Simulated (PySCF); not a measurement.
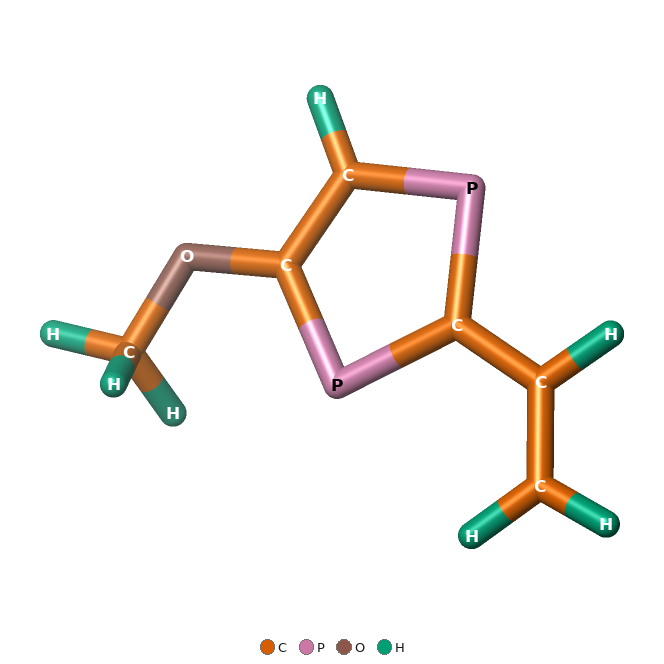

Charge −1, singlet. The geometry was computed by an optimisation with GFN2-xTB. No frequency run is at hand to confirm it as a minimum. Method: PBE0/def2-SVPD, gas phase (PySCF 2.14.0).

Computed properties:

The species is C₆H₇OP₂⁻ (`C=Cc1pc(OC)c[p-]1`).
- HOMO energy (Kohn–Sham orbital): −1.10 eV
- mean static polarisability: 147.4 bohr³

The geometry is semi-empirical. Around P such bond lengths and angles can be off by a tenth of an ångström or more and by several degrees, and values that hang on the shape move with them.

Timing: the TDDFT PBE0/def2-SVPD run behind this (16 atoms in its input) needed 42 s (wall time) on one thread (processor not recorded).
